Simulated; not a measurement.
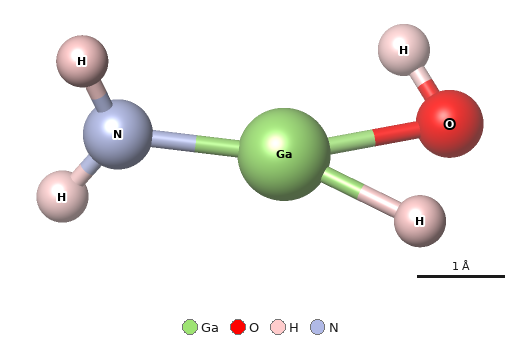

*The starting structure (ball-and-stick view, seen on its broad side). Sticks mark near contacts.*

Bond lengths as drawn: Ga–H 1.77 Å, Ga–N 1.93 Å, Ga–O 1.99 Å, H–N 1.06 Å and H–O 1.01 Å.

## Geometry relaxation, with input and output: GaNH4O

The run: geometry relaxation of GaNH4O. Method and program: RKS PBE0/def2-SVP.

The input holds or restrains some coordinates. It belongs to a series of runs on one base structure; here: pulled along the bonds that form and break, towards end A.

What the program printed:
```
The last accepted step is kept in [file] (removed where the run ends without a failure and the disk answers)
Engine: dft, aarch64-unknown-linux-gnu
Functional definition: PBE0
  parameter a = 0.25
  parameter kappa = 0.804
  parameter beta = 0.06672455060314922
  exchange = (1 - a)*pbe_x(kappa = kappa, mu = beta*pi^2/3) + a*exact_x
  correlation = pbe_c(beta = beta)
859 factors; integrals over basis functions are off by at most 3.5e-4 eV
mean field evaluation 1: about -55945.3045 eV, gradient 7.4e1 eV
mean field evaluation 2: about -55897.4201 eV, gradient 1.6e2 eV
mean field evaluation 4: about -55955.2458 eV, gradient 1.9e1 eV
mean field evaluation 8: about -55956.0195 eV, gradient 4.6e-1 eV
mean field evaluation 16: about -55956.0200 eV, gradient 3.8e-5 eV
mean field -55956.01997764 eV, -2056.3458058257 hartree, gradient 3.8e-5 eV, S^2 0.000000; 0 other end points of the search recorded, 0 dependent functions left out
the calculation of the forces begins
reference -55956.02000548 eV, -2056.3458068486 hartree; 25, 25 occupied and 55, 55 virtual orbitals, 859 factors
relax step   1: F+E_penalty+E_count = -55956.01997764 eV  Δ(F+E_penalty+E_count) = +0.000e0 eV  max|allowed force component| = 3.740e0 eV/Å  E_restraint = 11.52505763 eV  max|allowed force component, restraints' pulls added| = 2.423e1 eV/Å  Δτ_max = 0.0000 Å  (29 SCF iters, accepted)
  distance O 1 - H 3 = 1.3803 Å
  distance Ga 0 - O 1 = 1.9900 Å
  distance Ga 0 - H 3 = 1.7700 Å
these checks for a lower state are left out or cut short: starts, cluster_reference, orbital_swaps, neighbouring_geometries, increment
859 factors; integrals over basis functions are off by at most 4.6e-4 eV
mean field -55956.93008976 eV, -2056.3792518293 hartree, gradient 8.6e-6 eV, S^2 0.000000; 0 other end points of the search recorded, 0 dependent functions left out
the calculation of the forces begins
reference -55956.93011713 eV, -2056.3792528350 hartree; 25, 25 occupied and 55, 55 virtual orbitals, 859 factors
relax step   2: F+E_penalty+E_count = -55956.93008976 eV  Δ(F+E_penalty+E_count) = -9.101e-1 eV  max|allowed force component| = 2.450e0 eV/Å  E_restraint = 4.56243475 eV  max|allowed force component, restraints' pulls added| = 1.684e1 eV/Å  Δτ_max = 0.1941 Å  (37 SCF iters, accepted)
  distance O 1 - H 3 = 1.7028 Å
  distance Ga 0 - O 1 = 1.9804 Å
  distance Ga 0 - H 3 = 1.6732 Å
these checks for a lower state are left out or cut short: starts, cluster_reference, orbital_swaps, neighbouring_geometries, increment
859 factors; integrals over basis functions are off by at most 7.1e-4 eV
mean field evaluation 32: about -55957.9520 eV, gradient 6.4e-5 eV
mean field -55957.95199264 eV, -2056.4168060673 hartree, gradient 6.4e-5 eV, S^2 0.000000; 0 other end points of the search recorded, 0 dependent functions left out
the calculation of the forces begins
reference -55957.95202008 eV, -2056.4168070759 hartree; 25, 25 occupied and 55, 55 virtual orbitals, 859 factors
relax step   3: F+E_penalty+E_count = -55957.95199264 eV  Δ(F+E_penalty+E_count) = -1.022e0 eV  max|allowed force component| = 3.290e0 eV/Å  E_restraint = 1.02923008 eV  max|allowed force component, restraints' pulls added| = 8.095e0 eV/Å  Δτ_max = 0.1949 Å  (32 SCF iters, accepted)
  distance O 1 - H 3 = 1.9925 Å
  distance Ga 0 - O 1 = 1.9280 Å
  distance Ga 0 - H 3 = 1.6177 Å
these checks for a lower state are left out or cut short: starts, cluster_reference, orbital_swaps, neighbouring_geometries, increment
859 factors; integrals over basis functions are off by at most 6.9e-4 eV
mean field -55959.15789012 eV, -2056.4611219823 hartree, gradient 1.4e-5 eV, S^2 0.000000; 0 other end points of the search recorded, 0 dependent functions left out
the calculation of the forces begins
reference -55959.15791814 eV, -2056.4611230119 hartree; 25, 25 occupied and 55, 55 virtual orbitals, 859 factors
relax step   4: F+E_penalty+E_count = -55959.15789012 eV  Δ(F+E_penalty+E_count) = -1.206e0 eV  max|allowed force component| = 3.284e0 eV/Å  E_restraint = 0.05964682 eV  max|allowed force component, restraints' pulls added| = 4.168e0 eV/Å  Δτ_max = 0.1949 Å  (31 SCF iters, accepted)
  distance O 1 - H 3 = 2.1932 Å
  distance Ga 0 - O 1 = 1.8464 Å
  distance Ga 0 - H 3 = 1.5926 Å
these checks for a lower state are left out or cut short: starts, cluster_reference, orbital_swaps, neighbouring_geometries, increment
859 factors; integrals over basis functions are off by at most 6.6e-4 eV
mean field -55960.14241300 eV, -2056.4973025308 hartree, gradient 2.6e-5 eV, S^2 0.000000; 0 other end points of the search recorded, 0 dependent functions left out
the calculation of the forces begins
reference -55960.14244056 eV, -2056.4973035439 hartree; 25, 25 occupied and 55, 55 virtual orbitals, 859 factors
relax step   5: F+E_penalty+E_count = -55960.14241300 eV  Δ(F+E_penalty+E_count) = -9.845e-1 eV  max|allowed force component| = 2.274e0 eV/Å  E_restraint = 0.10161501 eV  max|allowed force component, restraints' pulls added| = 1.387e0 eV/Å  Δτ_max = 0.1968 Å  (30 SCF iters, accepted)
  distance O 1 - H 3 = 2.2914 Å
  distance Ga 0 - O 1 = 1.7963 Å
  distance Ga 0 - H 3 = 1.5595 Å
these checks for a lower state are left out or cut short: starts, cluster_reference, orbital_swaps, neighbouring_geometries, increment
859 factors; integrals over basis functions are off by at most 6.8e-4 eV
mean field -55960.37879944 eV, -2056.5059895721 hartree, gradient 1.5e-5 eV, S^2 0.000000; 0 other end points of the search recorded, 0 dependent functions left out
the calculation of the forces begins
reference -55960.37882717 eV, -2056.5059905914 hartree; 25, 25 occupied and 55, 55 virtual orbitals, 859 factors
relax step   6: F+E_penalty+E_count = -55960.37879944 eV  Δ(F+E_penalty+E_count) = -2.364e-1 eV  max|allowed force component| = 2.282e0 eV/Å  E_restraint = 0.18656084 eV  max|allowed force component, restraints' pulls added| = 1.652e0 eV/Å  Δτ_max = 0.1949 Å  (29 SCF iters, accepted)
  distance O 1 - H 3 = 2.3190 Å
  distance Ga 0 - O 1 = 1.7913 Å
  distance Ga 0 - H 3 = 1.5463 Å
these checks for a lower state are left out or cut short: starts, cluster_reference, orbital_swaps, neighbouring_geometries, increment
859 factors; integrals over basis functions are off by at most 7.4e-4 eV
mean field -55960.45055482 eV, -2056.5086265338 hartree, gradient 1.5e-5 eV, S^2 0.000000; 0 other end points of the search recorded, 0 dependent functions left out
the calculation of the forces begins
reference -55960.45058245 eV, -2056.5086275493 hartree; 25, 25 occupied and 55, 55 virtual orbitals, 859 factors
relax step   7: F+E_penalty+E_count = -55960.45055482 eV  Δ(F+E_penalty+E_count) = -7.176e-2 eV  max|allowed force component| = 1.668e0 eV/Å  E_restraint = 0.11378917 eV  max|allowed force component, restraints' pulls added| = 8.223e-1 eV/Å  Δτ_max = 0.1999 Å  (28 SCF iters, accepted)
  distance O 1 - H 3 = 2.2928 Å
  distance Ga 0 - O 1 = 1.7853 Å
  distance Ga 0 - H 3 = 1.5433 Å
these checks for a lower state are left out or cut short: starts, cluster_reference, orbital_swaps, neighbouring_geometries, increment
859 factors; integrals over basis functions are off by at most 7.9e-4 eV
mean field evaluation 64: about -55960.4817 eV, gradient 1.1e-3 eV
mean field -55960.48166897 eV, -2056.5097699578 hartree, gradient 1.3e-5 eV, S^2 0.000000; 0 other end points of the search recorded, 0 dependent functions left out
the calculation of the forces begins
reference -55960.48169625 eV, -2056.5097709603 hartree; 25, 25 occupied and 55, 55 virtual orbitals, 859 factors
relax step   8: F+E_penalty+E_count = -55960.48166897 eV  Δ(F+E_penalty+E_count) = -3.111e-2 eV  max|allowed force component| = 1.249e0 eV/Å  E_restraint = 0.06499959 eV  max|allowed force component, restraints' pulls added| = 1.645e-1 eV/Å  Δτ_max = 0.2000 Å  (28 SCF iters, accepted)
  distance O 1 - H 3 = 2.2694 Å
  distance Ga 0 - O 1 = 1.7808 Å
  distance Ga 0 - H 3 = 1.5433 Å
these checks for a lower state are left out or cut short: starts, cluster_reference, orbital_swaps, neighbouring_geometries, increment
859 factors; integrals over basis functions are off by at most 7.8e-4 eV
mean field -55960.48342631 eV, -2056.5098345390 hartree, gradient 1.1e-5 eV, S^2 0.000000; 0 other end points of the search recorded, 0 dependent functions left out
the calculation of the forces begins
reference -55960.48345367 eV, -2056.5098355445 hartree; 25, 25 occupied and 55, 55 virtual orbitals, 859 factors
relax step   9: F+E_penalty+E_count = -55960.48342631 eV  Δ(F+E_penalty+E_count) = -1.757e-3 eV  max|allowed force component| = 1.236e0 eV/Å  E_restraint = 0.05552028 eV  max|allowed force component, restraints' pulls added| = 6.491e-2 eV/Å  Δτ_max = 0.1649 Å  (28 SCF iters, accepted)
  distance O 1 - H 3 = 2.2642 Å
  distance Ga 0 - O 1 = 1.7779 Å
  distance Ga 0 - H 3 = 1.5452 Å
```

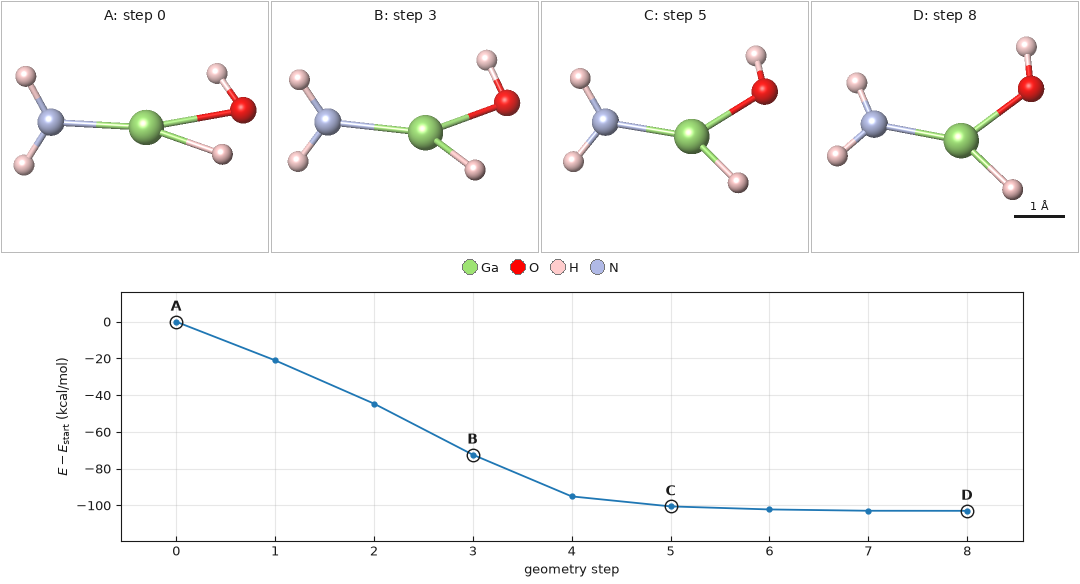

*Frames of the restrained relaxation (ball-and-stick view, seen at a tilt) above the curves, on which the letters mark them (the first geometry is step 0 here and step 1 in the log).*

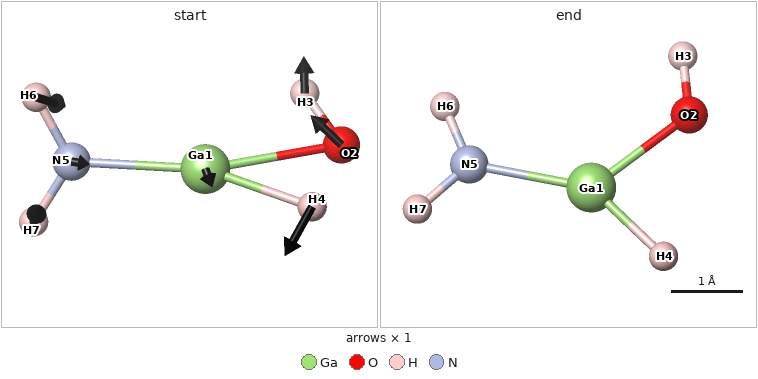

*Before (left) and after (right) the restrained relaxation, at one scale (ball-and-stick view, seen at a tilt). The black arrows give the displacements, at true length.*

H4 moves most after the best rigid fit: 0.81 Å. Largest moves by element: H 0.81 Å, O 0.62 Å, Ga 0.29 Å, N 0.27 Å. Distances before and after: Ga1–H4 1.770 → 1.545 Å, Ga1–O2 1.990 → 1.778 Å, Ga1–N5 1.930 → 1.797 Å, N5–H6 1.060 → 1.012 Å. Among the angles that change: Ga1–O2–H3 71.1° → 122.0°, O2–Ga1–H4 42.6° → 85.6°, O2–Ga1–N5 160.0° → 128.6°. The energy falls by 102.9 kcal/mol in 8 geometry steps. The largest force component goes from 3.7 to 1.2 eV/Å. (Atoms are counted from 1 in the order of the input.)

```
859 factors; integrals over basis functions are off by at most 7.8e-4 eV
mean field -55960.48342631 eV, -2056.5098345390 hartree, gradient 1.1e-5 eV, S^2 0.000000; 1 other end points of the search recorded, 0 dependent functions left out
the calculation of the forces begins
reference -55960.48345367 eV, -2056.5098355445 hartree; 25, 25 occupied and 55, 55 virtual orbitals, 859 factors
Total energy: -55960.48345367 eV, -2056.5098355445 hartree
Atom 0 at     0.220591     0.112319    -0.140507 Å, force     0.823925    -0.004478     0.148287 eV/Å
Atom 1 at     0.746756    -0.273967     1.513250 Å, force    -0.793582    -0.344362     1.078324 eV/Å
Atom 2 at     0.121652    -0.523444     2.202681 Å, force     0.005896    -0.031190     0.006680 eV/Å
Atom 3 at     1.712551     0.401078    -0.420194 Å, force    -0.029153     0.350001    -1.235826 eV/Å
Atom 4 at    -1.430446     0.012047    -0.843044 Å, force    -0.012298     0.016848     0.003565 eV/Å
Atom 5 at    -2.257622    -0.234387    -0.314317 Å, force     0.012055     0.001726    -0.013941 eV/Å
Atom 6 at    -1.640683     0.224953    -1.809467 Å, force    -0.006844     0.011455     0.012910 eV/Å
Dipole moment:    -0.661840    -0.018227    -0.194705 e Å
```

Trajectory as extended XYZ (Å, eV, eV/Å), 9 frames, from step=1 to step=9:
```
7
Properties=species:S:1:pos:R:3:forces:R:3 step=1 energy=-55956.01998
Ga    0.0000    0.0000    0.0000    0.1750   0.7371  -3.7400
O     1.2796    0.0000    1.5240   -0.5925   0.3814   1.7508
H     0.3701   -0.2814    1.8612    1.1091  -0.4137   0.7514
H     1.7552    0.0000    0.2282   -1.4182  -0.4574  -0.0885
N    -1.6714    0.0000   -0.9650    0.0303  -0.4445   0.6822
H    -2.3403   -0.8164   -0.8664    0.6644   1.7268  -0.4674
H    -1.9204    0.8164   -1.5936    0.0320  -1.5298   1.1116
7
Properties=species:S:1:pos:R:3:forces:R:3 step=2 energy=-55956.93009
Ga    0.0838    0.0129    0.0014    1.4562   0.7818  -2.1232
O     1.1941    0.0241    1.6412   -2.0052   0.4013   0.2384
H     0.3324   -0.3072    1.9000   -0.5990  -0.8404   2.4504
H     1.7565   -0.0076    0.0343   -0.9060  -0.1282  -2.4190
N    -1.6483   -0.0031   -0.9444    0.9697  -0.2595   0.9819
H    -2.3295   -0.7951   -0.8693    0.7424   1.3110  -0.1413
H    -1.9162    0.7945   -1.5748    0.3420  -1.2660   1.0127
7
Properties=species:S:1:pos:R:3:forces:R:3 step=3 energy=-55957.95199
Ga    0.1617    0.0264    0.0209    0.7281   0.5529  -1.4572
O     1.0882    0.0425    1.7117   -0.0675   1.1509  -1.6365
H     0.2921   -0.3311    1.9628   -2.7816  -1.6757   3.2898
H     1.7688   -0.0123   -0.1602   -0.6113   0.0518  -2.1269
N    -1.6193   -0.0055   -0.9226    1.4887   0.0205   0.9672
H    -2.3134   -0.7769   -0.8678    0.7584   0.9263   0.0720
H    -1.9053    0.7755   -1.5564    0.4851  -1.0266   0.8916
7
Properties=species:S:1:pos:R:3:forces:R:3 step=4 energy=-55959.15789
Ga    0.2190    0.0407    0.0135   -0.0845   0.2736  -1.4193
O     0.9864    0.0759    1.6926   -3.2844  -1.1042   0.2847
H     0.1949   -0.3833    2.0869    1.2029   0.6678   0.9635
H     1.7676   -0.0078   -0.3550   -0.4535   0.1536  -1.5192
N    -1.5587   -0.0050   -0.8846    1.4816   0.0781   0.9002
H    -2.2678   -0.7493   -0.8455    0.6218   0.4441   0.2563
H    -1.8688    0.7473   -1.5195    0.5162  -0.5130   0.5339
7
Properties=species:S:1:pos:R:3:forces:R:3 step=5 energy=-55960.14241
Ga    0.2314    0.0400   -0.0750    0.2006  -0.0614  -0.5191
O     0.8407   -0.0301    1.6134   -2.2743  -0.8754   1.2925
H     0.1061   -0.3411    2.2043    1.0913   0.5864  -0.2485
H     1.7331    0.0609   -0.4951   -0.1208   0.2866  -1.1829
N    -1.4737   -0.0022   -0.8287    0.6432   0.0984   0.3931
H    -2.1837   -0.7251   -0.7518    0.2320   0.0856   0.2549
H    -1.7811    0.7162   -1.4787    0.2281  -0.1200   0.0099
7
Properties=species:S:1:pos:R:3:forces:R:3 step=6 energy=-55960.37880
Ga    0.2275    0.0276   -0.1209    1.0107  -0.0993   0.2758
O     0.7946   -0.2121    1.5613   -2.2823  -0.3104   1.8546
H     0.0577   -0.2750    2.2389    1.3905   0.0311  -1.0063
H     1.7095    0.1897   -0.5314   -0.0112   0.2977  -1.1100
N    -1.4492    0.0215   -0.7793   -0.3378   0.4692  -0.4994
H    -2.1683   -0.6753   -0.6239    0.0659   0.0856   0.1699
H    -1.6990    0.6423   -1.5565    0.1642  -0.4739   0.3154
7
Properties=species:S:1:pos:R:3:forces:R:3 step=7 energy=-55960.45056
Ga    0.2310    0.0866   -0.1292    0.7188  -0.1743   0.1383
O     0.7742   -0.2474    1.5383   -1.6677  -0.3430   1.4999
H     0.0615   -0.3642    2.2067    0.7964   0.0347  -0.4935
H     1.7225    0.2556   -0.4876    0.0105   0.3856  -1.1858
N    -1.4494    0.0483   -0.7938    0.0893   0.1753  -0.1323
H    -2.1953   -0.5553   -0.4664    0.0522   0.1424   0.0461
H    -1.6717    0.4949   -1.6797    0.0005  -0.2208   0.1273
7
Properties=species:S:1:pos:R:3:forces:R:3 step=8 energy=-55960.48167
Ga    0.2328    0.0745   -0.1518    0.7853   0.0760   0.2135
O     0.7495   -0.2602    1.5192   -0.9783  -0.3842   1.1136
H     0.0887   -0.4497    2.1995    0.1644  -0.0131  -0.0664
H     1.7248    0.3456   -0.4384    0.0076   0.3178  -1.2485
N    -1.4377    0.0532   -0.8193   -0.0763  -0.0240  -0.0089
H    -2.2250   -0.3903   -0.3573    0.0907   0.1078  -0.0497
H    -1.6605    0.3454   -1.7635    0.0066  -0.0803   0.0464
7
Properties=species:S:1:pos:R:3:forces:R:3 step=9 energy=-55960.48343
Ga    0.2206    0.1123   -0.1405    0.8239  -0.0045   0.1483
O     0.7468   -0.2740    1.5132   -0.7936  -0.3444   1.0783
H     0.1217   -0.5234    2.2027    0.0059  -0.0312   0.0067
H     1.7126    0.4011   -0.4202   -0.0292   0.3500  -1.2358
N    -1.4304    0.0120   -0.8430   -0.0123   0.0168   0.0036
H    -2.2576   -0.2344   -0.3143    0.0121   0.0017  -0.0139
H    -1.6407    0.2250   -1.8095   -0.0068   0.0115   0.0129
```

This output came from the following input.

The input:
```yaml
crystal:
  periodic: [false, false, false]
  atoms:
    - { symbol: Ga, position_ang: [0.0, 0.0, 0.0] }
    - { symbol: O, position_ang: [1.2796, 0.0, 1.524] }
    - { symbol: H, position_ang: [0.3701, -0.2814, 1.8612] }
    - { symbol: H, position_ang: [1.7552, 0.0, 0.2282] }
    - { symbol: "N", position_ang: [-1.6714, 0.0, -0.965] }
    - { symbol: H, position_ang: [-2.3403, -0.8164, -0.8664] }
    - { symbol: H, position_ang: [-1.9204, 0.8164, -1.5936] }
basis:
  gaussian: { orbitals: def2-SVP }
hamiltonian:
  xc: pbe0
relax:
  f_tol: 0.15
  max_steps: 25
  restrain:
    - { distance: [1, 3], at: 2.21, k: 30.0 }
    - { distance: [0, 1], at: 1.79, k: 30.0 }
    - { distance: [0, 3], at: 1.57, k: 30.0 }
```

Launch command:
```bash
dft run input.yaml --threads 1 --pin off --max-ram 2048MiB --backend cpu --events-out ev --progress --plain --runs-dir out
```

Results in brief:

| quantity | value |
| --- | --- |
| outcome | converged under the restraints of the input |
| total energy | −55960.4835 eV |
| mean-field energy | −55960.4835 eV |
| largest force (length of the vector) at the end, held atoms and coordinates included | 1.382 eV/Å |
| hardware | 1 thread of Arm Neoverse V1, 24 GiB of memory available, shared host |
| wall time | 35 s |
| peak memory | 0.15 GiB |
